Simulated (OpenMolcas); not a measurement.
## CAlClFNO: single-point calculation (part 1 of 2)

CAlClFNO, multiplicity 3, SMILES O=C=[N][Al]([F])[Cl], computed with HF/STO-3G, UHF (OpenMolcas 26.06).

The geometry is that of the parent species in another charge or spin state. The geometry comes from this level: PBE0-D4/def2-TZVP.

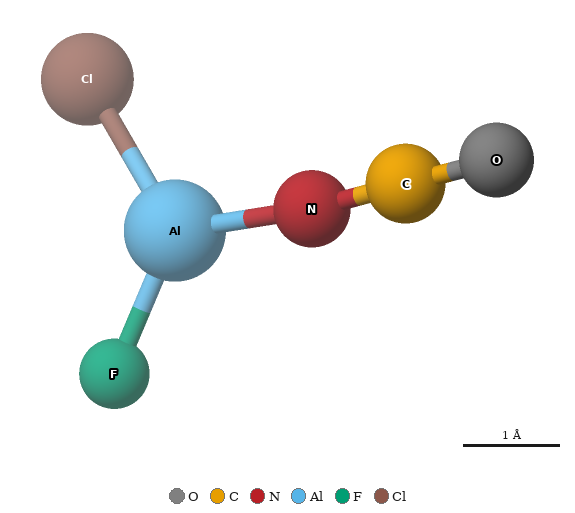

The structure as given in the input (ball-and-stick view, seen at a tilt). Sticks mark near contacts. Bond lengths as drawn: Al–Cl 2.06 Å, Al–F 1.63 Å, Al–N 1.74 Å, C–N 1.20 Å and C–O 1.16 Å.

**Input**
```
>>> EXPORT MOLCAS_PRINT=2
&GATEWAY
BASLIB=$CurrDir
BASISSET
O.STO-3G....
O1 -1.726000 -0.301300 2.353900 angstrom
End of Basis
BASISSET
C.STO-3G....
C2 -1.034500 -0.244700 1.421600 angstrom
End of Basis
BASISSET
N.STO-3G....
N3 -0.321400 -0.196300 0.461800 angstrom
End of Basis
BASISSET
Al.STO-3G....
Al4 0.694800 0.033100 -0.933400 angstrom
End of Basis
BASISSET
F.STO-3G....
F5 1.379200 -1.268200 -1.642400 angstrom
End of Basis
BASISSET
Cl.STO-3G....
Cl6 1.050000 1.913400 -1.707800 angstrom
End of Basis
&SEWARD
&SCF
UHF
SPIN=3
THRESHOLDS=1e-10 1e-07 1e-07 1e-05
PRORBITALS=1 1
```

Run on 1 thread of Arm Neoverse V1, 24 GiB of memory available, shared host.

Launched with:
```bash
export MOLCAS_MEM=1860
pymolcas job.inp > job.log
```

**What the program printed**
```
--- Start Module: gateway ---

                                              &GATEWAY

                       available to each process: 1.9 GB of memory, 1 thread

 Basis Set     1 Label: O.STO-3G....
 Basis set is read from library:.
 basistype.tbl is not found

 Basis Set     2 Label: C.STO-3G....
 Basis set is read from library:.
 basistype.tbl is not found

 Basis Set     3 Label: N.STO-3G....
 Basis set is read from library:.
 basistype.tbl is not found

 Basis Set     4 Label: AL.STO-3G....
 Basis set is read from library:.
 basistype.tbl is not found

 Basis Set     5 Label: F.STO-3G....
 Basis set is read from library:.
 basistype.tbl is not found

 Basis Set     6 Label: CL.STO-3G....
 Basis set is read from library:.
 basistype.tbl is not found

++    Symmetry information:
      ---------------------

                    Character Table for C1

                             E
                    a        1  x, y, xy, Rz, z, xz, Ry, yz, Rx, I
--

++    Basis set information:
      ----------------------

      Basis set label: O.STO-3G.........

      Electronic valence basis set:
      ------------------
      Associated Effective Charge   8.000000 au
      Associated Actual Charge      8.000000 au
      Nuclear Model: Point charge

      Shell  nPrim  nBasis  Cartesian Spherical Contaminant
         s       6       2        X
         p       3       1        X

      Basis set label: C.STO-3G.........

      Electronic valence basis set:
      ------------------
      Associated Effective Charge   6.000000 au
      Associated Actual Charge      6.000000 au
      Nuclear Model: Point charge

      Shell  nPrim  nBasis  Cartesian Spherical Contaminant
         s       6       2        X
         p       3       1        X

      Basis set label: N.STO-3G.........

      Electronic valence basis set:
      ------------------
      Associated Effective Charge   7.000000 au
      Associated Actual Charge      7.000000 au
      Nuclear Model: Point charge

      Shell  nPrim  nBasis  Cartesian Spherical Contaminant
         s       6       2        X
         p       3       1        X

      Basis set label: AL.STO-3G.........

      Electronic valence basis set:
      ------------------
      Associated Effective Charge  13.000000 au
      Associated Actual Charge     13.000000 au
      Nuclear Model: Point charge

      Shell  nPrim  nBasis  Cartesian Spherical Contaminant
         s       9       3        X
         p       6       2        X

      Basis set label: F.STO-3G.........

      Electronic valence basis set:
      ------------------
      Associated Effective Charge   9.000000 au
      Associated Actual Charge      9.000000 au
      Nuclear Model: Point charge

      Shell  nPrim  nBasis  Cartesian Spherical Contaminant
         s       6       2        X
         p       3       1        X

      Basis set label: CL.STO-3G.........

      Electronic valence basis set:
      ------------------
      Associated Effective Charge  17.000000 au
      Associated Actual Charge     17.000000 au
      Nuclear Model: Point charge

      Shell  nPrim  nBasis  Cartesian Spherical Contaminant
         s       9       3        X
         p       6       2        X
--

++    Molecular structure info:
      -------------------------

                    ************************************************
                    **** Cartesian Coordinates / bohr, angstrom ****
                    ************************************************

     Center  Label                x              y              z                     x              y              z
        1      O1              -3.261667      -0.569374       4.448226             -1.726000      -0.301300       2.353900
        2      C2              -1.954922      -0.462416       2.686435             -1.034500      -0.244700       1.421600
        3      N3              -0.607358      -0.370953       0.872676             -0.321400      -0.196300       0.461800
        4      AL4              1.312982       0.062550      -1.763870              0.694800       0.033100      -0.933400
        5      F5               2.606310      -2.396551      -3.103686              1.379200      -1.268200      -1.642400
        6      CL6              1.984212       3.615802      -3.227274              1.050000       1.913400      -1.707800

                    ***************************************
                    *    InterNuclear Distances / bohr    *
                    ***************************************

               1 O1            2 C2            3 N3            4 AL4           5 F5            6 CL6
    1 O1       0.000000
    2 C2       2.196118        0.000000
    3 N3       4.457498        2.261419        0.000000
    4 AL4      7.740600        5.546170        3.290441        0.000000
    5 F5       9.736689        7.620447        5.499287        3.084636        0.000000
    6 CL6     10.195502        8.192716        6.278538        3.900987        6.045715        0.000000

                    *******************************************
                    *    InterNuclear Distances / angstrom    *
                    *******************************************

               1 O1            2 C2            3 N3            4 AL4           5 F5            6 CL6
    1 O1       0.000000
    2 C2       1.162136        0.000000
    3 N3       2.358807        1.196691        0.000000
    4 AL4      4.096149        2.934907        1.741227        0.000000
    5 F5       5.152434        4.032567        2.910098        1.632319        0.000000
    6 CL6      5.395227        4.335399        3.322459        2.064314        3.199254        0.000000

                    **************************************
                    *    Valence Bond Angles / degree    *
                    **************************************
                          Atom centers                 Phi
                      1 O1       2 C2       3 N3       179.52
--

            Nuclear Potential Energy            298.71665650 au

--- Stop Module: gateway /rc=_RC_ALL_IS_WELL_ ---

--- Start Module: seward ---

                                              &SEWARD

                       available to each process: 1.9 GB of memory, 1 thread

               SEWARD will generate:
                  Multipole Moment integrals up to order  2
                  Kinetic Energy integrals
                  Nuclear Attraction integrals (point charge)
                  One-Electron Hamiltonian integrals
                  Velocity integrals
                  Orbital angular momentum around (  0.5709   0.5104  -0.8443 )
                  Velocity quadrupole around (  0.5709   0.5104  -0.8443 )
                  Two-Electron Repulsion integrals

                   Integrals are discarded if absolute value <: 1.00E-14
                   Integral cutoff threshold is set to       <: 1.00E-16

            Nuclear Potential Energy            298.71665650 au

      Basis set specifications :
      Symmetry species         a
      Basis functions           38

--- Stop Module: seward /rc=_RC_ALL_IS_WELL_ ---

--- Start Module: scf ---

                                                &SCF

                       available to each process: 1.9 GB of memory, 1 thread

++    Input section:
      --------------

      Header of the integral files:

      Cartesian coordinates in angstrom:
      -----------------------------------------------------
      No.  Label        X            Y            Z
      -----------------------------------------------------
       1   O1        -1.72600000  -0.30130000   2.35390000
       2   C2        -1.03450000  -0.24470000   1.42160000
       3   N3        -0.32140000  -0.19630000   0.46180000
       4   AL4        0.69480000   0.03310000  -0.93340000
       5   F5         1.37920000  -1.26820000  -1.64240000
       6   CL6        1.05000000   1.91340000  -1.70780000
      -----------------------------------------------------
      Nuclear repulsion energy =  298.71665650
--

++    Orbital specifications:
      -----------------------

      Symmetry species               1
                                     a
      Frozen orbitals                0
      Start temperature = 0.500
      End temperature   = 0.010
      Temperature Factor= 0.460
      Deleted orbitals               0
      Total number of orbitals      38
      Number of basis functions     38
--

      Molecular charge                           0.000

++    Optimization specifications:
      ----------------------------

      SCF Algorithm: Conventional USCF
      D(i)-D(i-1) density differences are used
      Number of density matrices in core                 5
      Maximum number of NDDO SCF iterations            400
      Maximum number of HF SCF iterations              400
      Threshold for SCF energy change             1.00E-10
      Threshold for density matrix                1.00E-07
      Threshold for Fock matrix                   1.00E-07
      Threshold for linear dependence             1.00E-09
      Threshold at which DIIS is turned on        1.50E-01
      Maximum depth in the DIIS procedure                5
      Maximum depth in the BFGS Hessian update          30
      Threshold at which QNR/C2DIIS is turned on  7.50E-02
      Threshold for Norm(delta) (QNR/C2DIIS)      1.00E-05
      All orbitals punched on: UHFORB
--

      Input vectors read from INPORB
      Orbital file label: *Guess orbitals

++ Convergence information
                               UHF SCF        iterations: Energy and convergence statistics

Iter     Tot. SCF        One-elec.       Two-elec.     Energy      Max Dij or  Max Fij      DNorm      TNorm      AccCon     Time
         Energy          Energy          Energy        Change      Delta Norm                                                in Sec.
   1  -947.759265874 -1924.383962804   677.908040431   0.00E+00    1.38E-01*   7.31E-01*    1.43E+01   1.45E+02   None         0.
   2  -952.696966134 -1928.834406197   677.420783564  -4.94E+00*   2.79E-01*   5.31E-01*    9.28E+00   1.45E+02   EDIIS        0.
   3  -942.809837864 -1914.369198086   672.842703721   9.89E+00*   2.94E-01*   2.83E-01*    1.05E+01   1.43E+02   EDIIS        0.
   4  -955.792720828 -1925.547065281   671.037687953  -1.30E+01*   4.00E-01*   4.21E-01*    4.78E+00   1.44E+02   EDIIS        0.
   5  -955.916310620 -1926.673571752   672.040604632  -1.24E-01*   1.63E-01*   1.63E-01*    3.87E+00   1.44E+02   EDIIS        0.
   6  -956.390062509 -1926.448565677   671.341846668  -4.74E-01*   1.77E-01*   6.97E-02*    1.95E+00   1.44E+02   EDIIS        0.
   7  -956.552153195 -1925.641904117   670.373094423  -1.62E-01*   1.16E-01*   8.59E-02*    1.55E+00   1.44E+02   EDIIS        0.
   8  -956.570293538 -1925.958877549   670.671927511  -1.81E-02*   8.00E-02*   5.18E-02*    4.64E-01   1.44E+02   EDIIS        0.
   9  -956.577461823 -1925.798762868   670.504644545  -7.17E-03*   6.23E-02*   2.85E-02*    3.16E-01   1.44E+02   EDIIS        0.

       Fermi aufbau procedure completed!
      nOcc(alpha)=   31
      nOcc(beta) =   29
```

Timing: the OpenMolcas run behind this (6 atoms in its input) took 5.4 s of wall time on one thread of Arm Neoverse V1. The machine was shared with other jobs.
